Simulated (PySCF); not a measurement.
# C4H8O, charge −1, doublet, SMILES `CC(C)[CH][O-]`: electronic structure

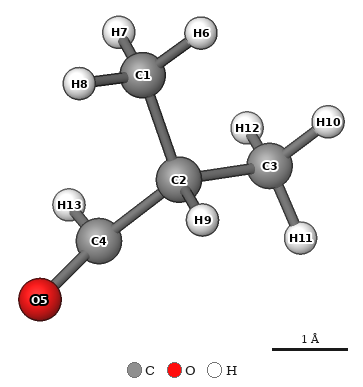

The molecule, with its atoms numbered as below. No frequency check shows the geometry to be a minimum.

Coordinates in Å:

```
C1      -0.8897   -1.3700   -0.0832
C2      -0.3291    0.0191    0.3180
C3      -1.3965    1.0783    0.0055
C4       0.9857    0.3548   -0.3515
O5       2.1323    0.0293    0.1922
H6      -1.8228   -1.6090    0.4415
H7      -1.0828   -1.3954   -1.1562
H8      -0.1530   -2.1360    0.1493
H9      -0.1542    0.0023    1.4018
H10     -2.3514    0.8463    0.4882
H11     -1.0666    2.0597    0.3431
H12     -1.5613    1.1299   -1.0712
H13      0.9115    0.3745   -1.4669
```

## 1. Bonding charge

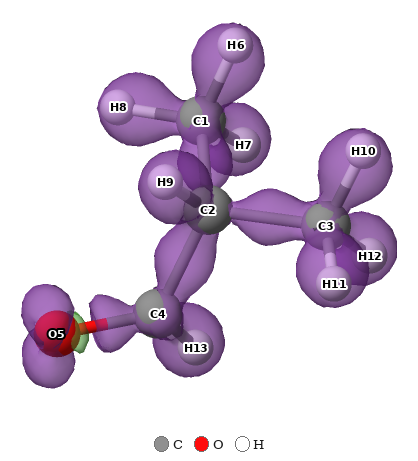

Deformation density (molecule less spherical, spin-averaged free atoms at the same positions), surfaces at ±0.18 e/Å³; purple: gain, green: loss.

Method: B3LYP/def2-SVPD; geometry: GFN2-xTB; program: PySCF. The highest occupied Kohn–Sham orbital has positive energy, a self-interaction fault of such functionals for anions. The stability of the open-shell solution wasn't checked. GFN2-xTB doesn't know the spin state, so this open-shell geometry is rough.

Q: How much density has each bond gained at its critical point, relative to the free atoms?

A: The five largest and four smallest: C1–H8: +0.67 e/Å³ at the bond critical point (bond length 1.09 Å). C3–H11: +0.67 e/Å³ at the bond critical point (bond length 1.09 Å). C2–H9: +0.66 e/Å³ at the bond critical point (bond length 1.10 Å). C1–H7: +0.65 e/Å³ at the bond critical point (bond length 1.09 Å). C3–H12: +0.65 e/Å³ at the bond critical point (bond length 1.09 Å). C2–C4: +0.49 e/Å³ at the bond critical point (bond length 1.51 Å). C2–C3: +0.44 e/Å³ at the bond critical point (bond length 1.54 Å). C1–C2: +0.41 e/Å³ at the bond critical point (bond length 1.55 Å). C4–O5: +0.36 e/Å³ at the bond critical point (bond length 1.31 Å). In all, 3.1 electrons gather in the regions of gain relative to the promolecule of neutral atoms (this includes the anion's extra charge).

## 2. Electrostatic potential

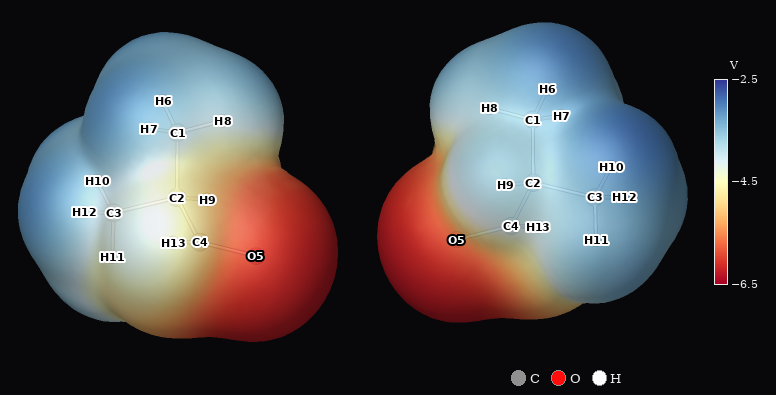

Electrostatic potential on the surface of electron density 0.001 a.u. (back view left, front view right).

Q: Where are the extremes of the potential on the surface?

A: Highest: −2.87 V, 1.4 Å from H10. Lowest: −6.29 V, 1.9 Å from O5. Further minima include −3.57 V, near H6 (1.90 Å), H7 (1.90 Å), H10 (1.95 Å) and H12 (2.07 Å). The surface is sampled at points, so like sites can differ by a few per cent and only the strongest of them is named.

Q: What volume does the surface enclose?

A: About 130 Å³.

## 3. Spin density

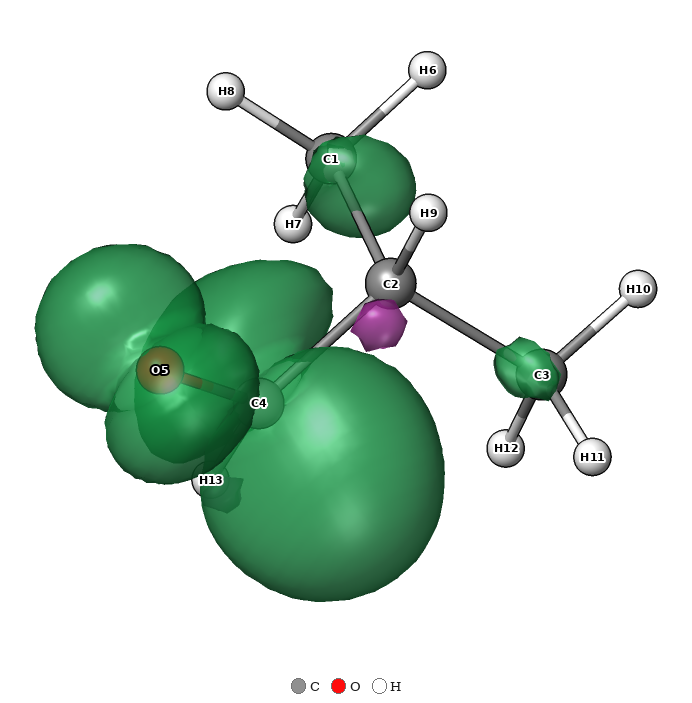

Spin density ρα − ρβ at ±0.02 e/Å³ (green: excess α, purple: excess β).

Q: Give the atomic spin populations that go with this picture.

A: Hirshfeld spin populations: C4 +0.45, O5 +0.32, H13 +0.05 and C2 +0.04. ⟨S²⟩ = 0.76, as for a pure state.

## 4. Removing or adding an electron

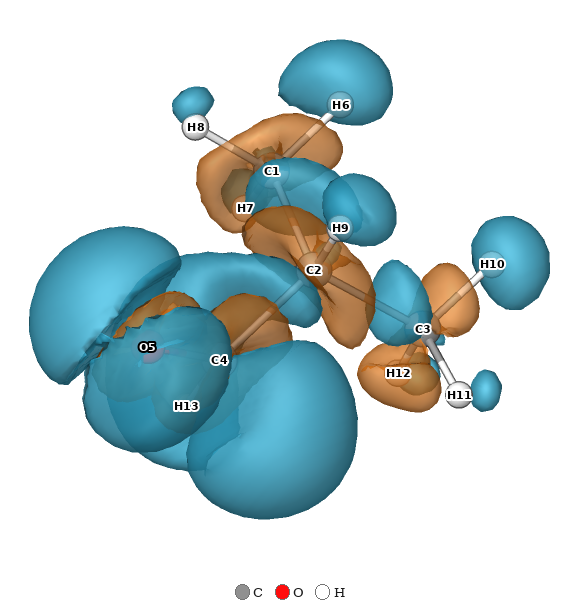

Fukui function f⁻ = ρ(N) − ρ(N−1) at fixed geometry, surfaces at ±0.015 e/Å³ (light blue positive, orange negative).

Level of theory: CAM-B3LYP/6-311+G** (PySCF), at a geometry from GFN2-xTB. The highest occupied Kohn–Sham orbital has positive energy, a self-interaction fault of such functionals for anions. GFN2-xTB doesn't know the spin state, so this open-shell geometry is rough.

Q: On which atoms does the density change most on removal of an electron?

A: f⁻ (Hirshfeld-condensed) is largest on C4 (0.28) and O5 (0.25); the vertical detachment energy is −0.13 eV (to the singlet neutral species, which needn't be its lowest state). Condensed values hint at sites of electrophilic attack but needn't mark the atom that reacts. Shares this close don't rank the sites. Orbital relaxation makes it negative in places (0.27 e in all).

The PySCF runs shown took 28 s and 47 s on 1 thread of AMD EPYC 7B13 (Zen 3), on a shared host.
